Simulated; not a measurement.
## HfGe2As4 monolayer in a perpendicular field

Aim: how the HfGe2As4 monolayer screens a field along its normal, and what the field does to its bands. A positive field points along +c.

Method: plane-wave DFT, PBE-D3(BJ), built-in PAW (set soft_1); PAW set soft_1.

**1. Set-up**

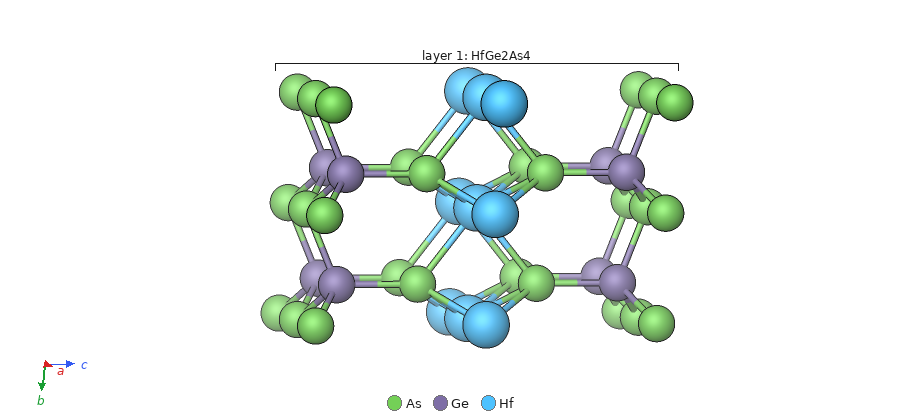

Start, viewed from the side, with the c axis across the page; arsenic green, germanium purple, hafnium blue. 2×2×1 cells are drawn. Bonds to atoms that aren't drawn are left out. Some periodic images of atoms are drawn too.

The cell holds 7 atoms: 4 As, 2 Ge and 1 Hf. Cell: a = 3.730 Å, b = 3.730 Å, c = 50.570 Å, α = 90.0°, β = 90.0°, γ = 120.0°. Vacuum lies along c.

**2. Relaxing the slab**

The starting cell is a guess, so the in-plane lattice and the atoms are relaxed first, with the slab cut off from its images along the normal.

input.yaml

```yaml
crystal:
  lattice:
    - [3.73, 0.0, 0.0]
    - [-1.865, 3.2302747561, 0.0]
    - [0.0, 0.0, 50.5703425596]
  atoms:
    - { symbol: As, position: [0.0, 0.0, 0.4033984934] }
    - { symbol: Ge, position: [0.3333333333, 0.6666666667, 0.4204638049] }
    - { symbol: As, position: [0.3333333333, 0.6666666667, 0.4663404963] }
    - { symbol: Hf, position: [0.0, 0.0, 0.5] }
    - { symbol: As, position: [0.3333333333, 0.6666666667, 0.5336595037] }
    - { symbol: Ge, position: [0.3333333333, 0.6666666667, 0.5795361951] }
    - { symbol: As, position: [0.0, 0.0, 0.5966015066] }
  periodic: [true, true, false]
kpoints:
  mp_grid: { grid: [12, 12, 1] }
hamiltonian:
  xc: pbe
  dispersion: d3bj
  pseudopotentials: { kind: paw, paw: { folder: soft_1 } }
scf:
  occupations: { method: fermi_dirac, width: 0.05 }
  convergence: { dr2_threshold: 1.0e-09 }
relax:
  f_tol: 0.004
  max_steps: 90
  cell: {}
output:
  write_potential: true
  write_density: true
  volumetric_format: npy
```

Run with:

```sh
$ dft run input.yaml --threads 4 --pin off --max-ram 6144MiB --backend cpu --events-out ev --progress --plain --runs-dir out
```

Numbers of over 12 decimals in the logs are rounded to 6 here.

The log of the run:

```text
Warning: relax.cell: scf.convergence.dr2_threshold = 1e-9 eV is looser than the 1.79089305052e-10 eV advised for a relaxation that steers and ends on the stress (1e-10 eV for each atom of the cell: 7, times the square of relax.cell.stress_2d_tol = 0.05 N/m over 19.8 Å (the atoms' height at the walk's start and 5 Å past either face), 2.529e-2 GPa, over a crystal's default 0.05). What an SCF threshold leaves in a stress goes as its square root, and in the free energy as the threshold itself, and one threshold admits the most on a small cell: [figures from the program's tests cut] Set scf.convergence.dr2_threshold to 1.79089305052e-10 eV or tighter. [rest of the remark cut]
Engine: dft, aarch64-unknown-linux-gnu
Pseudopotentials: kind: paw
Pseudopotential: As, paw, valence charge 15, recommended cutoff 420 eV (normal), soft_1/As.paw
Pseudopotential: Ge, paw, valence charge 14, recommended cutoff 420 eV (normal), soft_1/Ge.paw
Pseudopotential: Hf, paw, valence charge 26, recommended cutoff 420 eV (normal), soft_1/Hf.paw
Functional definition: PBE
  parameter kappa = 0.804
  parameter beta = 0.066725
  exchange = pbe_x(kappa = kappa, mu = beta*pi^2/3)
  correlation = pbe_c(beta = beta)
Crystal: 7 atoms, lattice volume = 609.318 Å³
Basis set: ecut = 420 eV, 11941 PW (Γ), exchange–correlation on 50×50×720 points (8 copies of the dense FFT grid, shifted against one another)
Bands: 69, of which v1, the nominal top of the filled ones, is band 57 counted from 1 (56 counted from 0)
Symmetry: 12 space group operations
Space group: P-6m2 (ITA 187), of the structure as read, at distance tolerance 8.5e-5 Å
k-points: 19 of 144 (time reversal used)
Non-local potential: As, projectors of the file, l = 0: 2, l = 1: 2, l = 2: 3, l = 3: 1
Non-local potential: Ge, projectors of the file, l = 0: 2, l = 1: 2, l = 2: 3, l = 3: 1
Non-local potential: Hf, projectors of the file, l = 0: 3, l = 1: 2, l = 2: 2, l = 3: 3
PAW form: soft (Blöchl's): semilocal exchange-correlation on the pseudo side does not see the compensation charge
PAW one-centre angular grid: As, 590 points (default); XC on 64 Gauss nodes
PAW one-centre angular grid: Ge, 590 points (default); XC on 64 Gauss nodes
PAW one-centre angular grid: Hf, 590 points (default); XC on 64 Gauss nodes
Initial density: superposition of atomic densities (neutral atoms: chi_scale 0, normalization atom)
Initial wavefunctions: pseudopotential atomic-orbital guess
Functional: x = pbe(κ = 0.804, μ = 0.219515), c = pbe(β = 0.066725)
SCF iter   1: F=—  HF=-43740.010650 eV  |F-HF|=—  |Δ(HF+E_count)|=         —  Δρ=2.03e-2  dr2=4.35e0  ethr=3.10e-3  ⟨swp⟩=9.7  Hψ=6277  notcnv=0  defer=26
preconditioner: auto → LDOS  [metal: Δε(μ)=0.096 eV  Ē_g=11.003 eV  σ=0.050 eV  W_gap=0.43  n_scr=98 (ndim 8)  ℏωp=10.2 eV  f_vac=0.731  D(μ)=0.90/eV (n_scr^D=8)  β→1.0]
SCF iter   2: F=—  HF=-43740.358253 eV  |F-HF|=—  |Δ(HF+E_count)|=   3.48e-1  Δρ=1.34e-2  dr2=1.69e1  ethr=3.10e-3  ⟨swp⟩=4.6  Hψ=2815  notcnv=0  defer=94  recentre
SCF iter   3: F=—  HF=-43739.255194 eV  |F-HF|=—  |Δ(HF+E_count)|=    1.10e0  Δρ=7.23e-3  dr2=7.93e-1  ethr=3.10e-3  ⟨swp⟩=4.7  Hψ=2771  notcnv=0  defer=67
SCF iter   4: F=—  HF=-43739.156579 eV  |F-HF|=—  |Δ(HF+E_count)|=   9.86e-2  Δρ=1.65e-3  dr2=9.45e-2  ethr=6.95e-4  ⟨swp⟩=3.9  Hψ=2347  notcnv=0  defer=73
SCF iter   5: F=—  HF=-43739.134397 eV  |F-HF|=—  |Δ(HF+E_count)|=   2.22e-2  Δρ=4.86e-4  dr2=1.11e-2  ethr=8.29e-5  ⟨swp⟩=3.6  Hψ=2378  notcnv=0  defer=73
SCF iter   6: F=—  HF=-43739.133844 eV  |F-HF|=—  |Δ(HF+E_count)|=   5.54e-4  Δρ=1.20e-4  dr2=3.81e-4  ethr=9.73e-6  ⟨swp⟩=3.1  Hψ=2244  notcnv=0  defer=73
SCF iter   7: F=—  HF=-43739.133835 eV  |F-HF|=—  |Δ(HF+E_count)|=   8.47e-6  Δρ=4.19e-5  dr2=1.27e-5  ethr=3.34e-7  ⟨swp⟩=3.1  Hψ=2268  notcnv=0  defer=73
SCF iter   8: F=—  HF=-43739.133835 eV  |F-HF|=—  |Δ(HF+E_count)|=   2.52e-8  Δρ=1.42e-5  dr2=1.86e-6  ethr=1.11e-8  ⟨swp⟩=3.1  Hψ=2604  notcnv=0  defer=73
SCF iter   9: F=—  HF=-43739.133858 eV  |F-HF|=—  |Δ(HF+E_count)|=   2.34e-5  Δρ=5.70e-6  dr2=2.26e-7  ethr=1.63e-9  ⟨swp⟩=3.0  Hψ=2887  notcnv=0  defer=73
SCF iter  10: F=—  HF=-43739.133859 eV  |F-HF|=—  |Δ(HF+E_count)|=   2.24e-7  Δρ=1.83e-6  dr2=1.82e-8  ethr=1.98e-10  ⟨swp⟩=3.1  Hψ=2466  notcnv=0  defer=73
SCF iter  11: F=—  HF=-43739.133859 eV  |F-HF|=—  |Δ(HF+E_count)|=   4.16e-8  Δρ=7.82e-7  dr2=4.07e-9  ethr=1.59e-11  ⟨swp⟩=3.1  Hψ=2760  notcnv=0  defer=73
SCF iter  12: F=-43739.133859 eV  HF=-43739.133859 eV  |F-HF|=3.83e-9  |Δ(HF+E_count)|=   7.07e-9  Δρ=3.01e-7  dr2=7.76e-10  ethr=1.00e-12  ⟨swp⟩=11.2  Hψ=9620  notcnv=0
SCF 1 converged in 12 iterations: F = -43739.133859 eV  dr2 = 7.76e-10
  greatest PAW one-centre occupation: 0.999 electrons in one spin orbital (limit 2), on the As atom at site 6 (counted from 0), in its partial waves of l = 2
relax step   1: F+E_penalty+E_count = -43739.13385875 eV  Δ(F+E_penalty+E_count) = +0.000e0 eV  max|allowed force component| = 2.793e0 eV/Å  Δτ_max = 0.0000 Å  P = +7.633 N/m  Ω = 609.318 Å³  fix = [c, alpha, beta]  reactions: c +0.000 N/m  (12 SCF iters, accepted)
Crystal: 7 atoms, lattice volume = 609.671 Å³
Initial density: handed on by an earlier stage of this run
Initial wavefunctions: those handed on with the density
iter 1 solved again at ethr=4.05e-4 eV; its pass at ethr=3.10e-3 eV (dr2=4.61e-1 eV) is discarded
SCF iter   1: F=—  HF=-43740.285300 eV  |F-HF|=—  |Δ(HF+E_count)|=         —  Δρ=7.11e-3  dr2=4.65e-1  ethr=4.05e-4  ⟨swp⟩=5.2  Hψ=6498  notcnv=0
preconditioner: auto → LDOS  [metal: Δε(μ)=0.034 eV  Ē_g=10.878 eV  σ=0.050 eV  W_gap=0.17  n_scr=98 (ndim 8)  ℏωp=10.2 eV  f_vac=0.731  D(μ)=1.41/eV (n_scr^D=10)  β→1.0]
SCF iter   2: F=—  HF=-43740.263108 eV  |F-HF|=—  |Δ(HF+E_count)|=   2.22e-2  Δρ=4.18e-3  dr2=3.40e-1  ethr=4.05e-4  ⟨swp⟩=6.6  Hψ=3710  notcnv=0  defer=14
SCF iter   3: F=—  HF=-43740.184133 eV  |F-HF|=—  |Δ(HF+E_count)|=   7.90e-2  Δρ=9.31e-4  dr2=1.33e-2  ethr=2.98e-4  ⟨swp⟩=4.2  Hψ=2514  notcnv=0  defer=83
SCF iter   4: F=—  HF=-43740.181987 eV  |F-HF|=—  |Δ(HF+E_count)|=   2.15e-3  Δρ=2.93e-4  dr2=2.72e-3  ethr=1.17e-5  ⟨swp⟩=3.3  Hψ=2292  notcnv=0  defer=83
SCF iter   5: F=—  HF=-43740.181783 eV  |F-HF|=—  |Δ(HF+E_count)|=   2.04e-4  Δρ=1.49e-4  dr2=7.08e-4  ethr=2.38e-6  ⟨swp⟩=2.9  Hψ=1735  notcnv=0  defer=83
SCF iter   6: F=—  HF=-43740.181750 eV  |F-HF|=—  |Δ(HF+E_count)|=   3.35e-5  Δρ=6.43e-5  dr2=6.93e-5  ethr=6.21e-7  ⟨swp⟩=3.2  Hψ=2028  notcnv=0  defer=83
[...]
SCF iter   8: F=—  HF=-43740.294807 eV  |F-HF|=—  |Δ(HF+E_count)|=   1.27e-7  Δρ=1.92e-6  dr2=3.07e-8  ethr=1.46e-10  ⟨swp⟩=3.1  Hψ=2672  notcnv=0  defer=16
SCF iter   9: F=—  HF=-43740.294807 eV  |F-HF|=—  |Δ(HF+E_count)|=   3.53e-8  Δρ=5.88e-7  dr2=3.27e-9  ethr=2.70e-11  ⟨swp⟩=3.7  Hψ=2786  notcnv=0  defer=16
SCF iter  10: F=-43740.294807 eV  HF=-43740.294807 eV  |F-HF|=2.34e-9  |Δ(HF+E_count)|=   4.42e-9  Δρ=2.00e-7  dr2=2.36e-10  ethr=1.00e-12  ⟨swp⟩=10.9  Hψ=9208  notcnv=0
SCF 3 converged in 10 iterations: F = -43740.294807 eV  dr2 = 2.36e-10
relax step   3: F+E_penalty+E_count = -43740.29480743 eV  Δ(F+E_penalty+E_count) = -1.130e-1 eV  max|allowed force component| = 1.020e-1 eV/Å  Δτ_max = 0.0602 Å  P = +1.665 N/m  Ω = 626.484 Å³  energy of the carried Pulay correction = -1.063e-3 eV  fix = [c, alpha, beta]  reactions: c +0.000 N/m  (10 SCF iters, accepted)
[...]
relax step   4: F+E_penalty+E_count = -43740.30631657 eV  Δ(F+E_penalty+E_count) = -1.151e-2 eV  max|allowed force component| = 5.307e-2 eV/Å  Δτ_max = 0.0264 Å  P = -0.010 N/m  Ω = 639.135 Å³  energy of the carried Pulay correction = -1.828e-3 eV  fix = [c, alpha, beta]  reactions: c -0.000 N/m  (9 SCF iters, accepted)
[...]
relax step   5: F+E_penalty+E_count = -43740.30688951 eV  Δ(F+E_penalty+E_count) = -5.729e-4 eV  max|allowed force component| = 7.217e-3 eV/Å  Δτ_max = 0.0131 Å  P = -0.007 N/m  Ω = 638.058 Å³  energy of the carried Pulay correction = -1.764e-3 eV  fix = [c, alpha, beta]  reactions: c -0.000 N/m  (8 SCF iters, accepted)
[...]
relax step   6: F+E_penalty+E_count = -43740.30689086 eV  Δ(F+E_penalty+E_count) = -1.351e-6 eV  max|allowed force component| = 1.964e-3 eV/Å  Δτ_max = 0.0007 Å  P = +0.003 N/m  Ω = 638.123 Å³  energy of the carried Pulay correction = -1.768e-3 eV  fix = [c, alpha, beta]  reactions: c +0.000 N/m  (6 SCF iters, accepted)
Basis set: ecut = 420 eV, 12481 PW (Γ), exchange–correlation on 54×54×720 points (8 copies of the dense FFT grid, shifted against one another)
Initial wavefunctions: pseudopotential atomic-orbital guess (no wavefunctions were taken with the density)
iter 1 solved again at ethr=2.83e-7 eV; its pass at ethr=3.10e-3 eV (dr2=3.22e-4 eV) is discarded
SCF iter   1: F=—  HF=-43740.306212 eV  |F-HF|=—  |Δ(HF+E_count)|=         —  Δρ=1.00e-4  dr2=2.03e-6  ethr=2.83e-7  ⟨swp⟩=6.6  Hψ=11458  notcnv=0
preconditioner: auto → LDOS  [metal: Δε(μ)=0.102 eV  Ē_g=10.691 eV  σ=0.050 eV  W_gap=0.47  n_scr=110 (ndim 8)  ℏωp=10.0 eV  f_vac=0.730  D(μ)=1.06/eV (n_scr^D=8)  β→1.0]
SCF iter   2: F=—  HF=-43740.308791 eV  |F-HF|=—  |Δ(HF+E_count)|=   2.58e-3  Δρ=1.56e-5  dr2=1.13e-6  ethr=1.78e-9  ⟨swp⟩=4.1  Hψ=3620  notcnv=0
SCF iter   3: F=—  HF=-43740.308789 eV  |F-HF|=—  |Δ(HF+E_count)|=   1.56e-6  Δρ=9.55e-6  dr2=6.12e-7  ethr=9.94e-10  ⟨swp⟩=3.8  Hψ=2894  notcnv=0
SCF iter   4: F=—  HF=-43740.308789 eV  |F-HF|=—  |Δ(HF+E_count)|=   5.11e-7  Δρ=1.87e-6  dr2=1.68e-8  ethr=5.37e-10  ⟨swp⟩=3.2  Hψ=2749  notcnv=0
SCF iter   5: F=-43740.308789 eV  HF=-43740.308789 eV  |F-HF|=1.83e-7  |Δ(HF+E_count)|=   1.25e-7  Δρ=3.07e-7  dr2=9.24e-10  ethr=1.00e-12  ⟨swp⟩=15.7  Hψ=13106  notcnv=0
SCF 7 converged in 5 iterations: F = -43740.308789 eV  dr2 = 9.24e-10
relax step   7: F+E_penalty+E_count = -43740.30878883 eV  Δ(F+E_penalty+E_count) = -1.898e-3 eV  max|allowed force component| = 1.746e-3 eV/Å  Δτ_max = 0.0000 Å  P = +0.013 N/m  Ω = 638.123 Å³  fix = [c, alpha, beta]  reactions: c +0.000 N/m  stress off target by 1.27e-2 N/m on what of the cell is left free  SCF on the basis re-selected at this cell (its energy is not comparable with the rows above)  (5 SCF iters)
basis re-selected at this cell: Δ(F+E_penalty+E_count) = -1.898e-3 eV, ΔP = +0.010 N/m vs the last step (what re-selecting the basis moved, of the pressure what is left beyond the Pulay correction that the steps carried, after the strain that the cell walked since its last selection, with what the two solves' SCF thresholds leave and, on support functions, any second-order correction that the steps lacked; it is no measure of the basis error at this ecutwfc). The dense FFT grid was sized anew with the basis: this SCF ran on 27×27×360 points, the steps before it on 25×25×360, so part of this shift can come from that change (see relax.cell in the input reference). [rest of the remark cut]
WARN: The input density's exchange-correlation potential varies sharply where the density is thin. Do not read a vacuum level from v_tot or v_xc, or from such a field of the output density. On a cell that repeats whose density bears no net charge and no dipole along the vacuum's axis use v_es (v_loc + v_h of the components); under efield.dipole_correction with no amplitude use v_es + v_field, which holds any external [...]
SCF converged after 5 iterations
Free energy (F): -43740.308789 eV
Harris-Foulkes:  -43740.308789 eV  (|F-HF|=1.83e-7)
Internal energy: -43740.300210 eV  (E = F + TS)
E sigma→0 (E₀):  -43740.304500 eV
Entropy (-TS):   -0.008579 eV (-1.226 meV/atom)
Fermi energy:    -4.978555 eV
--- Per-component energies (eV) ---
  E_band       = -3096.218606
  E_kinetic    = 981.636994
  E_local      = -835833.659655  (includes V_loc(G=0)·N_el)
  E_nonlocal   = -1077.680854
  E_hartree    = 417301.111315
  E_xc         = -690.200667
  E_vxc        = -678.276221  (∫ρ·V_xc dr)
  E_paw        = -19777.536975  (= ΣΔE_a)
  E_vpaw       = -1090.468788  (= ΣTr[D̂ρ^β])
  E_aug_tail   = 0.000053  (compensation charges beyond the density's cutoff)
  E_ewald      = 395358.183036
  E_disp       = -2.153456  (pairwise vdW)
  E_smearing   = -0.008579  (= −TS)
  E_closure    = -0.000000  (closes the sum)
  Σ components = -43740.308789   (vs F -43740.308789, Δ=0.00e0)
--- Forces (eV/Å), atoms counted from 1 ---
  atom   1  As     0.00000000     0.00000000     0.00001534
  atom   2  Ge     0.00000000    -0.00000000     0.00174595
  atom   3  As    -0.00000000    -0.00000000    -0.00151036
  atom   4  Hf    -0.00000000    -0.00000000    -0.00000000
  atom   5  As    -0.00000000    -0.00000000     0.00151036
  atom   6  Ge     0.00000000    -0.00000000    -0.00174595
  atom   7  As     0.00000000     0.00000000    -0.00001534
  max |Σ_I F_I| component: 2.60e-16 eV/Å
--- 2D stress c σ (N/m, compression-positive) ---
        0.012684      -0.000000       0.000000
       -0.000000       0.012684       0.000000
        0.000000       0.000000       0.000000
  P = ½ c Tr σ = 0.0127 N/m
--- Band table (eV; the first three rows and the last of 19) ---
  k-point 0: bands = [... 53 lower, -5.5871, -5.5871, -4.8980, -4.8980, -4.3413, -3.8444, -3.2473, -1.8633, ... 8 higher]
  k-point 1: bands = [... 53 lower, -5.7252, -5.7005, -5.0993, -5.0257, -4.0566, -3.1880, -2.9574, -1.9686, ... 8 higher]
  k-point 2: bands = [... 53 lower, -5.9089, -5.8518, -5.5403, -5.3317, -4.1076, -2.9396, -2.9347, -1.9511, ... 8 higher]
  k-point 18: bands = [... 53 lower, -7.5131, -7.2149, -6.4571, -5.6088, -3.6055, -3.5350, -2.6736, -2.3645, ... 8 higher]
  the weakly bound empty levels are not read free of the cell's end (no_gap_told)
--- Relaxed structure (6 steps of the walk, 6 accepted, 1 SCFs on fresh bases) ---
  F+E_penalty+E_count = -43740.30878883 eV   max|allowed force component| = 1.746e-3 eV/Å   (the final SCF, on the basis selected at the relaxed cell)
  cell:  # Å, volume = 638.1227 Å³
    - [3.817147, 0, 0]
    - [-1.908573, 3.305746, 0]
    - [0, 0, 50.5703425596]
  atoms:
    - { symbol: As, position: [1.1539789047224392e-17, -5.1357255561990646e-17, 0.399547] }
    - { symbol: Ge, position: [0.333333, 0.666667, 0.421808] }
    - { symbol: As, position: [0.333333, 0.666667, 0.469744] }
    - { symbol: Hf, position: [1.0573552618554996e-17, -5.1357255561990634e-17, 0.5] }
    - { symbol: As, position: [0.333333, 0.666667, 0.530256] }
    - { symbol: Ge, position: [0.333333, 0.666667, 0.578192] }
    - { symbol: As, position: [9.607316189885588e-18, -5.1357255561990646e-17, 0.600453] }
```

The job ended after 3.3 min (4 threads of Arm Neoverse V1, shared host; peak memory 1.6 GiB; 13 min of CPU time).

Relaxation path:

```
step  energy less that of the first step (eV)  largest force component (eV/Å)  volume (Å³)
   1                                   0.0000                          2.7930       609.32
   2                                  -1.0479                          0.5752       609.67
   3                                  -1.1609                          0.1020       626.48
   4                                  -1.1725                          0.0531       639.14
   5                                  -1.1730                          0.0072       638.06
   6                                  -1.1730                          0.0020       638.12
  7*                                  -1.1749                          0.0017       638.12
```

Relaxation steps marked * repeat the geometry before them on a plane-wave basis chosen anew for their cell, so energy and pressure can jump there.

Forces are held to the 12 operations that the run works with; a distortion that breaks them can't arise in this run.

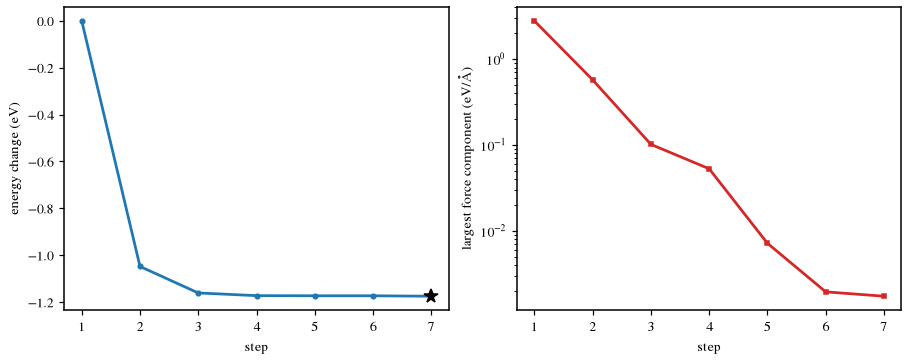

Energy and largest force along the relaxation. Stars mark steps on a basis chosen anew.

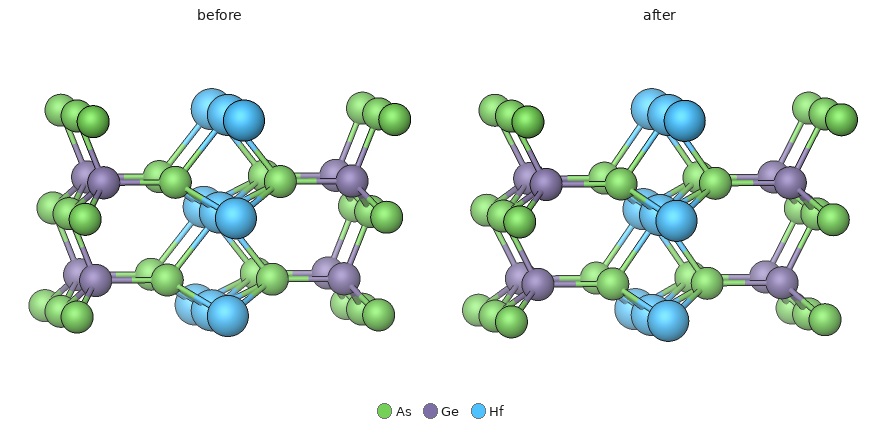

Before and after, at one scale. Bonds to atoms that aren't drawn are left out.

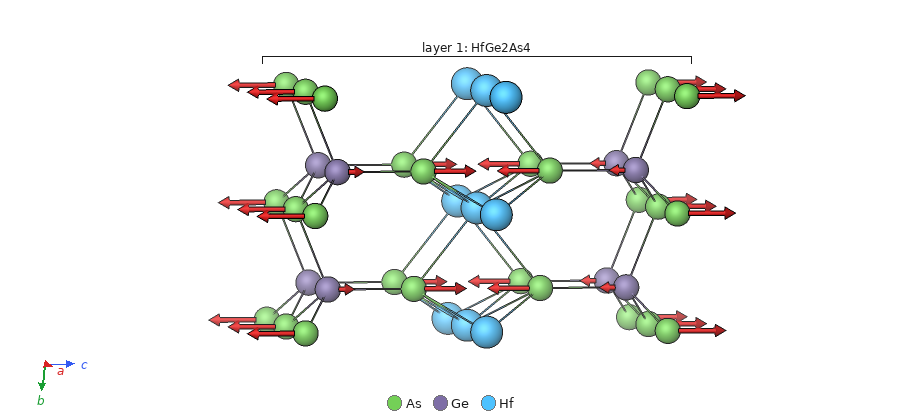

Displacements in the relaxation, exaggerated, measured against the changing cell; the longest in the cell stands for 0.19 Å. Bonds to atoms that aren't drawn are left out. 2×2×1 cells are drawn. Some periodic images of atoms are drawn too.

```
cell as run  before  after  change
      a (Å)   3.730  3.817  +2.3 %
      b (Å)   3.730  3.817  +2.3 %
```

The atoms that moved most (Å, along periodic axes as changes of fractional coordinates times the final cell, across vacuum about the mean position):

```
atom     dx     dy      dz  length
 As1  0.000  0.000  -0.195   0.195
 As7  0.000  0.000   0.195   0.195
 As3  0.000  0.000   0.172   0.172
 As5  0.000  0.000  -0.172   0.172
 Ge6  0.000  0.000  -0.068   0.068
 Ge2  0.000  0.000   0.068   0.068
```

This step gave:

* energy at zero smearing: -43740.3045 eV

The lattice constant a goes from 3.730 to 3.817 Å.

(Part 1 of 2 ends here.)

[Logs are printed without paths, hosts, clocks, repeated set-up lines and the standing remarks that a program may print on its own settings, such as how far it seeks lower states.]

[Hosts, paths, dates, database ids (printed as entryN), source tags and the programs' standing remarks are cut or masked in the printed files.]

[Maps of the electrostatic potential energy from the program leave out the sawtooth potential of an applied field or a dipole correction, so their vacuum need not be flat; planar profiles and work functions include it.]
